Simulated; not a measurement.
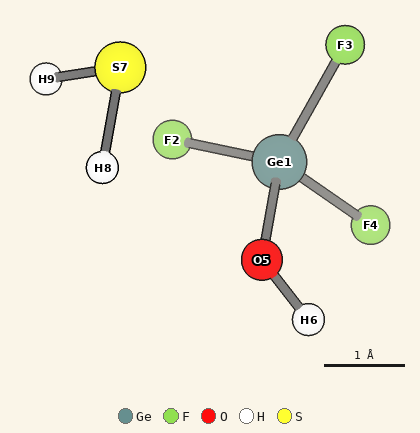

*The starting structure (ball-and-stick view, seen at a tilt; atoms are numbered from 1 in the order of the input). Sticks mark near contacts.*

Nudged elastic band of GeH3SOF3

System: GeH3SOF3.
Method: RKS PBE-D4/def2-SVP.

It belongs to a series of runs on one base structure; here: band between the two ends. Figures and captions count atoms from 1; the log counts them from 0 in places.

Output:
```
Engine: dft, x86_64-unknown-linux-gnu
Functional definition: PBE
  parameter kappa = 0.804
  parameter beta = 0.06672455060314922
  exchange = pbe_x(kappa = kappa, mu = beta*pi^2/3)
  correlation = pbe_c(beta = beta)
1317 factors; their error is unknown
mean field evaluation 1: about -77552.7388 eV, gradient 7.7e1 eV
mean field evaluation 2: about -77517.1625 eV, gradient 1.6e2 eV
mean field evaluation 4: about -77561.8925 eV, gradient 1.2e1 eV
mean field evaluation 8: about -77562.1400 eV, gradient 1.5e-1 eV
mean field evaluation 16: about -77562.0559 eV, gradient 2.5e-4 eV
mean field -77562.05591771 eV, -2850.3529815259 hartree, gradient 3.6e-5 eV, S^2 0.000000; 0 other end points of the search recorded, 0 dependent functions left out
the calculation of the forces begins
reference -77562.05595094 eV, -2850.3529827473 hartree; 43, 43 occupied and 78, 78 virtual orbitals, 1317 factors
1317 factors; their error is unknown
mean field evaluation 32: about -77562.2324 eV, gradient 1.5e-3 eV
mean field -77562.23240408 eV, -2850.3594672805 hartree, gradient 2.8e-5 eV, S^2 0.000000; 0 other end points of the search recorded, 0 dependent functions left out
[... from here on the field's lines of each further geometry are left out, up to the last ...]
NEB iter   1: max|band force component| = 1.079e2 eV/Å  barrier→ = 17.8755 eV  barrier← = 18.0567 eV  Δτ_max = 0.2000 Å  (259 SCF iters)
NEB iter   2: max|band force component| = 1.722e1 eV/Å  barrier→ = 3.1622 eV  barrier← = 3.3434 eV  Δτ_max = 0.2000 Å  (229 SCF iters)
NEB iter   3: max|band force component| = 1.154e1 eV/Å  barrier→ = 1.4143 eV  barrier← = 1.5955 eV  Δτ_max = 0.2000 Å  (227 SCF iters)
NEB iter   4: max|band force component| = 4.450e0 eV/Å  barrier→ = 1.0771 eV  barrier← = 1.2583 eV  Δτ_max = 0.1989 Å  (220 SCF iters)
NEB iter   5: max|band force component| = 1.678e0 eV/Å  barrier→ = 1.0019 eV  barrier← = 1.1831 eV  Δτ_max = 0.2000 Å  (223 SCF iters)
NEB iter   6: max|band force component| = 1.454e0 eV/Å  barrier→ = 0.8030 eV  barrier← = 0.9842 eV  Δτ_max = 0.2000 Å  (221 SCF iters)
NEB iter   7: max|band force component| = 1.090e0 eV/Å  barrier→ = 0.6838 eV  barrier← = 0.8650 eV  Δτ_max = 0.2000 Å  (218 SCF iters)
NEB iter   8: max|band force component| = 5.839e0 eV/Å  barrier→ = 1.4555 eV  barrier← = 1.6367 eV  Δτ_max = 0.1010 Å  (215 SCF iters)
NEB iter   9: max|band force component| = 1.142e0 eV/Å  barrier→ = 0.5625 eV  barrier← = 0.7437 eV  Δτ_max = 0.1968 Å  (197 SCF iters)
NEB iter  10: max|band force component| = 1.023e0 eV/Å  barrier→ = 0.5109 eV  barrier← = 0.6922 eV  Δτ_max = 0.2000 Å  (212 SCF iters)
NEB iter  11: max|band force component| = 6.178e-1 eV/Å  barrier→ = 0.6117 eV  barrier← = 0.7929 eV  Δτ_max = 0.1484 Å  (206 SCF iters)
NEB iter  12: max|band force component| = 4.635e-1 eV/Å  barrier→ = 0.5569 eV  barrier← = 0.7381 eV  CI = image 4  Δτ_max = 0.2000 Å  (199 SCF iters)
NEB iter  13: max|band force component| = 3.612e-1 eV/Å  barrier→ = 0.7324 eV  barrier← = 0.9136 eV  CI = image 4  Δτ_max = 0.2000 Å  (209 SCF iters)
NEB iter  14: max|band force component| = 2.984e-1 eV/Å  barrier→ = 0.7165 eV  barrier← = 0.8977 eV  CI = image 4  Δτ_max = 0.1436 Å  (203 SCF iters)
NEB iter  15: max|band force component| = 2.166e-1 eV/Å  barrier→ = 0.6914 eV  barrier← = 0.8726 eV  CI = image 4  Δτ_max = 0.0821 Å  (199 SCF iters)
NEB iter  16: max|band force component| = 1.438e-1 eV/Å  barrier→ = 0.6760 eV  barrier← = 0.8572 eV  CI = image 4  Δτ_max = 0.1856 Å  (196 SCF iters)
NEB iter  17: max|band force component| = 1.763e0 eV/Å  barrier→ = 0.6664 eV  barrier← = 0.8476 eV  CI = image 4  Δτ_max = 0.1014 Å  (195 SCF iters)
NEB iter  18: max|band force component| = 4.404e-1 eV/Å  barrier→ = 0.6623 eV  barrier← = 0.8435 eV  CI = image 4  Δτ_max = 0.1118 Å  (195 SCF iters)
NEB iter  19: max|band force component| = 3.232e-1 eV/Å  barrier→ = 0.6602 eV  barrier← = 0.8414 eV  CI = image 4  Δτ_max = 0.1042 Å  (193 SCF iters)
NEB iter  20: max|band force component| = 1.298e-1 eV/Å  barrier→ = 0.6593 eV  barrier← = 0.8405 eV  CI = image 4  Δτ_max = 0.1176 Å  (195 SCF iters)
NEB iter  21: max|band force component| = 1.420e-1 eV/Å  barrier→ = 0.6587 eV  barrier← = 0.8399 eV  CI = image 4  Δτ_max = 0.0585 Å  (190 SCF iters)
NEB iter  22: max|band force component| = 1.387e-1 eV/Å  barrier→ = 0.6583 eV  barrier← = 0.8395 eV  CI = image 4  Δτ_max = 0.0521 Å  (195 SCF iters)
NEB iter  23: max|band force component| = 7.463e-2 eV/Å  barrier→ = 0.6581 eV  barrier← = 0.8393 eV  CI = image 4  Δτ_max = 0.0357 Å  (193 SCF iters)
NEB iter  24: max|band force component| = 7.640e-2 eV/Å  barrier→ = 0.6580 eV  barrier← = 0.8392 eV  CI = image 4  Δτ_max = 0.0179 Å  (188 SCF iters)
NEB iter  25: max|band force component| = 5.746e-2 eV/Å  barrier→ = 0.6580 eV  barrier← = 0.8392 eV  CI = image 4  Δτ_max = 0.0180 Å  (191 SCF iters)
the calculation of the forces begins
reference -77562.18094880 eV, -2850.3575763339 hartree; 43, 43 occupied and 78, 78 virtual orbitals, 1317 factors
1317 factors; their error is unknown
mean field evaluation 1440: about -77561.3972 eV, gradient 6.2e-5 eV
mean field -77561.39722758 eV, -2850.3287751104 hartree, gradient 9.2e-6 eV, S^2 0.000000; 1 other end points of the search recorded, 0 dependent functions left out
the calculation of the forces begins
reference -77561.39725870 eV, -2850.3287762540 hartree; 43, 43 occupied and 78, 78 virtual orbitals, 1317 factors
NEB iter  26: max|band force component| = 4.562e-2 eV/Å  barrier→ = 0.6580 eV  barrier← = 0.8392 eV  CI = image 4  Δτ_max = 0.0000 Å  (396 SCF iters)
```

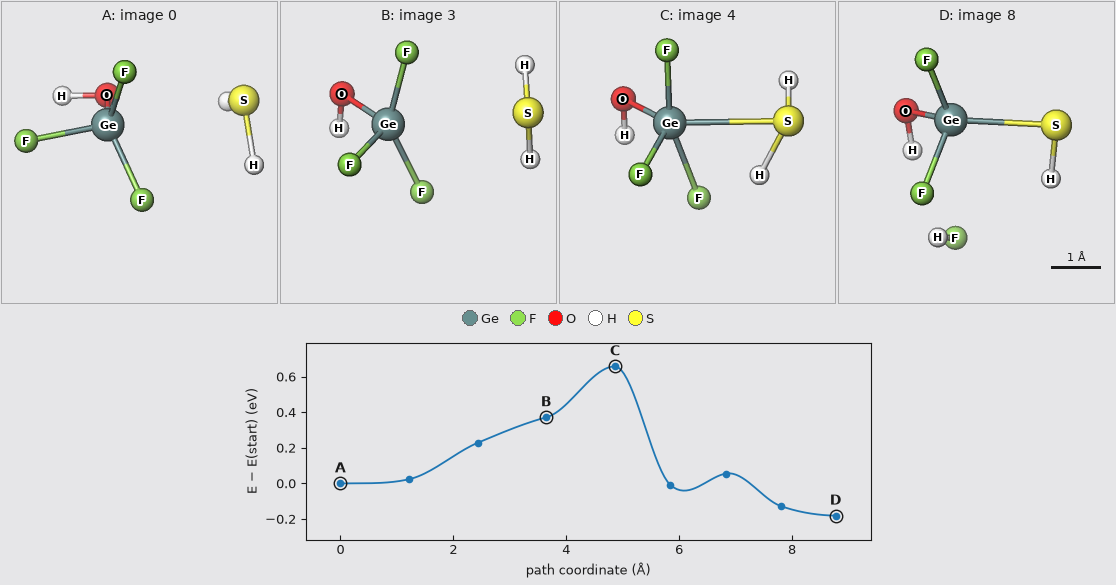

*Images of the last band (counted from 0; ball-and-stick, seen at a tilt) above the energy along the path; the line is a cubic interpolation that uses the forces.*

The highest image is number 4, 0.658 eV above the start and 0.839 eV above the end (the climbing image); the end lies 0.181 eV below the start. A further maximum stands at image 6, 0.055 eV from the start, so the path isn't one elementary step. The path is 8.78 Å long. The band converged in 26 iterations.

```
Total energy: -77561.61008412 eV, -2850.3365974440 hartree
Atom 0 at     0.106693    -0.373391    -0.054305 Å, force     0.000409     0.000936     0.001199 eV/Å
Atom 1 at    -0.706803    -0.668408     1.725049 Å, force     0.001528    -0.000506     0.000902 eV/Å
Atom 2 at     1.176289    -0.419308    -1.442378 Å, force     0.000192    -0.000711    -0.000977 eV/Å
Atom 3 at     0.079850     1.342445     0.231677 Å, force    -0.000114    -0.000205    -0.001479 eV/Å
Atom 4 at    -1.263093    -1.242298    -0.763811 Å, force    -0.000007     0.002382     0.004736 eV/Å
Atom 5 at    -1.913245    -1.359832    -0.040971 Å, force     0.000207    -0.001798    -0.003332 eV/Å
Atom 6 at     1.805107    -1.490042     1.355391 Å, force    -0.002119     0.000717     0.000674 eV/Å
Atom 7 at     1.429671    -2.710296     0.872435 Å, force     0.001063    -0.000932    -0.001049 eV/Å
Atom 8 at     0.491630    -1.257469     2.038714 Å, force    -0.001158     0.000117    -0.000673 eV/Å
Dipole moment:     0.062631    -0.669527     0.537989 e Å
this run last wrote the band of iteration 26 to [file]
```

The last band as extended XYZ (Å, eV, eV/Å):
```
9
Properties=species:S:1:pos:R:3:forces:R:3 image=0 energy=-77562.26803
Ge   -0.0387   -0.0654    0.0792    0.0038  -0.0018  -0.0133
F     0.1009    0.3239    1.7708   -0.0047   0.0048   0.0146
F     1.4194    0.2892   -0.7883    0.0017   0.0043  -0.0018
F    -1.1216    1.1833   -0.4883   -0.0036   0.0074  -0.0024
O    -0.9451   -1.5343   -0.3393   -0.0010  -0.0246   0.0044
H    -1.7700   -1.2323   -0.7748   -0.0013   0.0145  -0.0025
S     1.6507   -2.2499    1.0829    0.0114  -0.0021  -0.0024
H     0.5456   -3.0436    1.0269   -0.0074  -0.0039   0.0017
H     1.3648   -1.8496    2.3526    0.0013   0.0015   0.0017
9
Properties=species:S:1:pos:R:3:forces:R:3 image=1 energy=-77562.24421
Ge   -0.0549   -0.0247    0.0642   -0.0084  -0.0106   0.0136
F     0.1047    0.5326    1.7042    0.0527   0.0386  -0.0043
F     1.3955    0.0490   -0.8852    0.0139   0.0332   0.0130
F    -1.0098    1.2581   -0.6374   -0.0445  -0.0383  -0.0089
O    -1.0530   -1.4731   -0.1610    0.0311  -0.0046   0.0535
H    -1.9178   -1.1695   -0.5075    0.0200   0.0011  -0.0374
S     1.6900   -2.0153    1.3394   -0.0227  -0.0086  -0.0034
H     1.2185   -3.0810    0.6351   -0.0280  -0.0032  -0.0138
H     0.8330   -2.2547    2.3700   -0.0141  -0.0076  -0.0123
9
Properties=species:S:1:pos:R:3:forces:R:3 image=2 energy=-77562.03947
Ge   -0.1671   -0.0170   -0.0782   -0.0206   0.0306   0.0163
F    -0.3446    0.0933    1.6535    0.0510   0.0663  -0.0044
F     1.3256   -0.2025   -0.9320    0.0242   0.0485   0.0259
F    -0.6307    1.5962   -0.5257   -0.0706   0.0114  -0.0591
O    -1.2613   -1.2532   -0.6961    0.0197  -0.0191   0.0168
H    -2.0991   -1.2249   -0.1932    0.0092  -0.0108  -0.0032
S     1.8697   -1.9241    1.4691    0.0036  -0.0460   0.0050
H     1.5330   -3.0388    0.7656   -0.0107  -0.0370  -0.0011
H     0.9807   -2.2075    2.4588   -0.0060  -0.0438   0.0038
9
Properties=species:S:1:pos:R:3:forces:R:3 image=3 energy=-77561.89625
Ge   -0.1420   -0.2243   -0.0551   -0.0507   0.0097   0.0043
F    -0.7059   -0.4230    1.6134    0.0050   0.0206  -0.0161
F     1.1916   -0.5449   -1.1364    0.0110  -0.0118   0.0339
F    -0.1491    1.5136   -0.0999   -0.0174   0.0145  -0.0376
O    -1.4258   -1.1121   -0.8883   -0.0215   0.0185  -0.0072
H    -2.1582   -1.2234   -0.2493   -0.0222   0.0115  -0.0300
S     1.9402   -1.5889    1.4801    0.0323  -0.0134   0.0114
H     1.6555   -2.7478    0.8226    0.0203   0.0013  -0.0012
H     0.9998   -1.8277    2.4347    0.0431  -0.0508   0.0423
9
Properties=species:S:1:pos:R:3:forces:R:3 image=4 energy=-77561.61005
Ge    0.1067   -0.3734   -0.0543    0.0004   0.0009   0.0012
F    -0.7068   -0.6684    1.7250    0.0015  -0.0005   0.0009
F     1.1763   -0.4193   -1.4424    0.0002  -0.0007  -0.0010
F     0.0799    1.3424    0.2317   -0.0001  -0.0002  -0.0015
O    -1.2631   -1.2423   -0.7638    0.0000   0.0024   0.0047
H    -1.9132   -1.3598   -0.0410    0.0002  -0.0018  -0.0033
S     1.8051   -1.4900    1.3554   -0.0021   0.0007   0.0007
H     1.4297   -2.7103    0.8724    0.0011  -0.0009  -0.0010
H     0.4916   -1.2575    2.0387   -0.0012   0.0001  -0.0007
9
Properties=species:S:1:pos:R:3:forces:R:3 image=5 energy=-77562.27584
Ge    0.3626   -0.4282   -0.2720    0.0433  -0.0289  -0.1068
F    -0.8962   -0.8200    2.1125   -0.0428  -0.0653   0.1337
F     1.1695   -0.3925   -1.8054   -0.0030   0.0207  -0.1177
F     0.2476    1.2338    0.2217    0.0417  -0.0393   0.0244
O    -1.1871   -1.1986   -0.6144    0.0846  -0.0054   0.0459
H    -1.6804   -1.2435    0.2335    0.0842   0.0170   0.0575
S     1.7775   -1.4694    1.1633    0.0095   0.0189  -0.0491
H     1.4026   -2.6998    0.7047   -0.0048   0.0246  -0.0338
H     0.0100   -1.1605    2.1778   -0.2127   0.0577   0.0457
9
Properties=species:S:1:pos:R:3:forces:R:3 image=6 energy=-77562.21254
Ge    0.4945   -0.4925   -0.3790   -0.0095   0.0139   0.0124
F    -1.0572   -0.9795    2.2021    0.0015   0.0134  -0.0041
F     1.1050   -0.1172   -1.9572    0.0039  -0.0136   0.0016
F     0.3570    1.0417    0.4514   -0.0031   0.0124  -0.0171
O    -1.0758   -1.2594   -0.6007   -0.0140  -0.0041   0.0091
H    -1.4634   -1.3301    0.3021    0.0041   0.0150  -0.0198
S     1.9110   -1.6664    0.8700   -0.0204   0.0123   0.0148
H     1.1428   -2.7799    0.6953    0.0125  -0.0017   0.0030
H    -0.2078   -0.5954    2.3379    0.0250  -0.0476   0.0001
9
Properties=species:S:1:pos:R:3:forces:R:3 image=7 energy=-77562.39524
Ge    0.5640   -0.6263   -0.3220    0.0063  -0.0386   0.0089
F    -0.9904   -0.8943    2.1706    0.0218   0.0062  -0.0043
F     1.1345    0.0626   -1.8058   -0.0109   0.0419   0.0273
F     0.3770    0.7745    0.7744   -0.0055  -0.0468   0.0662
O    -1.0564   -1.2652   -0.5818   -0.0036  -0.0136   0.0030
H    -1.4740   -1.2834    0.3118    0.0016  -0.0052   0.0091
S     2.0708   -1.9829    0.5376    0.0443  -0.0398  -0.0658
H     1.0816   -2.8688    0.8471    0.0013  -0.0036   0.0276
H    -0.5009   -0.0948    1.9899   -0.0552   0.0995  -0.0720
9
Properties=species:S:1:pos:R:3:forces:R:3 image=8 energy=-77562.44924
Ge    0.5380   -0.6497   -0.3776   -0.0249  -0.0187   0.0200
F    -0.8557   -1.1148    2.0946   -0.0037   0.0036   0.0038
F     1.1832    0.1211   -1.7854    0.0111  -0.0043   0.0120
F     0.4503    0.6316    0.8813    0.0018   0.0201  -0.0044
O    -1.1430   -1.0477   -0.7304   -0.0025  -0.0063   0.0153
H    -1.5553   -1.2833    0.1312    0.0090   0.0088  -0.0110
S     1.9220   -2.1992    0.3471    0.0281  -0.0103  -0.0271
H     1.1071   -2.3742    1.4305   -0.0165   0.0196  -0.0023
H    -0.4405   -0.2624    1.9304   -0.0025  -0.0124  -0.0064
```

This output came from the following input.

Input file:
```yaml
crystal:
  periodic: [false, false, false]
  atoms:
    - { symbol: Ge, position_ang: [-0.038691, -0.065374, 0.079238] }
    - { symbol: F, position_ang: [0.100946, 0.323882, 1.770847] }
    - { symbol: F, position_ang: [1.419418, 0.289222, -0.788255] }
    - { symbol: F, position_ang: [-1.121627, 1.183296, -0.488267] }
    - { symbol: O, position_ang: [-0.945103, -1.534335, -0.339301] }
    - { symbol: H, position_ang: [-1.769984, -1.232279, -0.774823] }
    - { symbol: S, position_ang: [1.65075, -2.249884, 1.08286] }
    - { symbol: H, position_ang: [0.545601, -3.043559, 1.026897] }
    - { symbol: H, position_ang: [1.36479, -1.849569, 2.352605] }
basis:
  gaussian: { orbitals: def2-SVP }
hamiltonian:
  xc: pbe
  dispersion: d4
neb:
  order_check: false
  images: 7
  f_tol: 0.05
  max_iterations: 60
  final_atoms:
    - { symbol: Ge, position_ang: [0.53803162, -0.64973792, -0.37756722] }
    - { symbol: F, position_ang: [-0.8557351, -1.11480323, 2.0946154] }
    - { symbol: F, position_ang: [1.18319549, 0.12112939, -1.78538392] }
    - { symbol: F, position_ang: [0.45026866, 0.63162979, 0.88131155] }
    - { symbol: O, position_ang: [-1.14297713, -1.04765074, -0.73039322] }
    - { symbol: H, position_ang: [-1.5552796, -1.28332411, 0.13124558] }
    - { symbol: S, position_ang: [1.92202934, -2.19920884, 0.34708322] }
    - { symbol: H, position_ang: [1.10711668, -2.37423289, 1.43046887] }
    - { symbol: H, position_ang: [-0.44054996, -0.26240145, 1.93042074] }
  initial_path:
    images:
      - { positions_ang: [[-0.038691, -0.065374, 0.079238], [0.100946, 0.323882, 1.770847], [1.419418, 0.289222, -0.788255], [-1.121627, 1.183296, -0.488267], [-0.945103, -1.534335, -0.339301], [-1.769984, -1.232279, -0.774823], [1.65075, -2.249884, 1.08286], [0.545601, -3.043559, 1.026897], [1.36479, -1.849569, 2.352605]] }
      - { positions_ang: [[-0.0297752, -0.04713398, 0.06372002], [0.09284827, 0.23781084, 1.83956288], [1.45464282, 0.21559543, -0.74068622], [-1.03997545, 1.23653049, -0.4900822], [-0.92792101, -1.50512532, -0.39485095], [-1.65491006, -1.39617318, -0.52605366], [1.57007529, -2.19777045, 0.99879526], [0.54018588, -3.07834616, 0.93065914], [1.20092945, -1.64398767, 2.24073673]] }
      - { positions_ang: [[-0.0208594, -0.02889396, 0.04820205], [0.08475055, 0.15173968, 1.90827877], [1.48986763, 0.14196887, -0.69311745], [-0.95832389, 1.28976497, -0.49189741], [-0.91073902, -1.47591564, -0.4504009], [-1.53983611, -1.56006735, -0.27728432], [1.48940058, -2.1456569, 0.91473053], [0.53477076, -3.11313331, 0.83442127], [1.0370689, -1.43840635, 2.12886846]] }
      - { positions_ang: [[-0.01194359, -0.01065394, 0.03268407], [0.07665282, 0.06566853, 1.97699465], [1.52509245, 0.0683423, -0.64554867], [-0.87667234, 1.34299946, -0.49371261], [-0.89355703, -1.44670597, -0.50595085], [-1.42476217, -1.72396153, -0.02851498], [1.40872586, -2.09354336, 0.83066579], [0.52935564, -3.14792047, 0.73818341], [0.87320835, -1.23282502, 2.01700019]] }
      - { positions_ang: [[-0.00302779, 0.00758608, 0.0171661], [0.06855509, -0.02040263, 2.04571053], [1.56031726, -0.00528426, -0.59797989], [-0.79502079, 1.39623395, -0.49552782], [-0.87637504, -1.41749629, -0.56150079], [-1.30968822, -1.88785571, 0.22025435], [1.32805115, -2.04142981, 0.74660105], [0.52394053, -3.18270763, 0.64194555], [0.7093478, -1.02724369, 1.90513191]] }
      - { positions_ang: [[0.13223706, -0.15674492, -0.08151723], [-0.16251746, -0.29400278, 2.05793675], [1.46603682, 0.02631915, -0.8948309], [-0.48369842, 1.20508291, -0.15131798], [-0.94302556, -1.3250349, -0.6037239], [-1.37108607, -1.73672281, 0.19800216], [1.4765457, -2.08087457, 0.64672159], [0.66973456, -2.98058894, 0.83907638], [0.42187336, -0.83603313, 1.91145412]] }
      - { positions_ang: [[0.26750192, -0.32107592, -0.18020056], [-0.39359, -0.56760293, 2.07016297], [1.37175638, 0.05792256, -1.1916819], [-0.17237606, 1.01393187, 0.19289186], [-1.00967608, -1.23257351, -0.64594701], [-1.43248391, -1.58558991, 0.17574997], [1.62504025, -2.12031933, 0.54684214], [0.8155286, -2.77847026, 1.03620721], [0.13439892, -0.64482257, 1.91777633]] }
      - { positions_ang: [[0.40276677, -0.48540692, -0.27888389], [-0.62466255, -0.84120308, 2.08238918], [1.27747594, 0.08952598, -1.48853291], [0.1389463, 0.82278083, 0.53710171], [-1.07632661, -1.14011212, -0.68817011], [-1.49388176, -1.43445701, 0.15349777], [1.77353479, -2.15976408, 0.44696268], [0.96132264, -2.57635157, 1.23333804], [-0.15307552, -0.45361201, 1.92409854]] }
      - { positions_ang: [[0.53803162, -0.64973792, -0.37756722], [-0.8557351, -1.11480323, 2.0946154], [1.18319549, 0.12112939, -1.78538392], [0.45026866, 0.63162979, 0.88131155], [-1.14297713, -1.04765074, -0.73039322], [-1.5552796, -1.28332411, 0.13124558], [1.92202934, -2.19920884, 0.34708322], [1.10711668, -2.37423289, 1.43046887], [-0.44054996, -0.26240145, 1.93042074]] }
```

Run as:
```bash
dft run input.yaml --threads 4 --pin off --max-ram 5120MiB --backend cpu --events-out ev --progress --plain --runs-dir out
```

Summary:

- outcome: converged
- highest image above the start: 0.658 eV
- highest image above the end: 0.839 eV
- hardware: 4 threads of AMD EPYC (Zen 3), 24 GiB of memory available, shared host
- wall time: 3.1 min (CPU time 11 min)
- peak memory: 0.21 GiB

Notes:

Whether the highest image is a saddle point, and of what order, was not checked.
